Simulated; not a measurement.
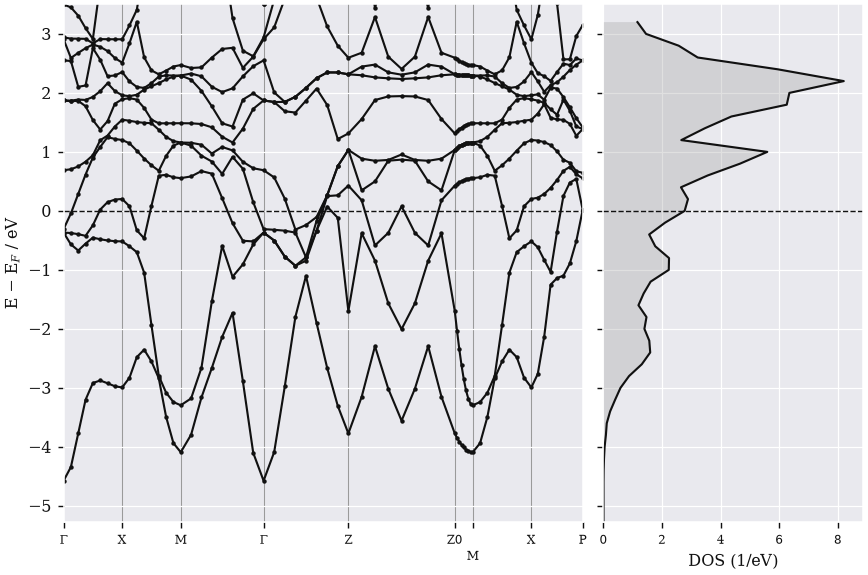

Band structure and density of states. Energies are counted from the Fermi level. The path runs straight from each named point to the next.

### Which system does the plot belong to?
A. Pa, space group I4/mmm, 1 atom in the cell; LDA
B. ThP, space group Fm-3m (No. 225), 2 atoms in the cell; PBEsol+SOC
C. ThGa2, space group P6/mmm, 3 atoms in the cell; LDA
D. ThSi2, space group P6/mmm, 3 atoms in the cell; LDA

A. A metal: bands cross the Fermi level along this path. Bands cross the Fermi level on Γ–X, X–M, M–Γ, Γ–Z, Z–Z0, M–X and X–P, and not on Z0–M. At M the nearest levels lie 3.30 eV below and 0.55 eV above the Fermi level.

Level of theory: DFT, LDA, all-electron LAPW, scalar-relativistic, no spin polarisation, 13×13×13 k mesh, Fermi-Dirac smearing of 0.05 eV.

The cell is at −6 GPa in this functional. Spin-orbit coupling is left out, which matters for Pa. The run has no spin polarisation, and a density of states this high at the Fermi level may favour a magnetic state.

Time and hardware: 4 timed runs behind this needed 31 to 50 s of wall time each, on one thread (processor not recorded). The program was a development build.
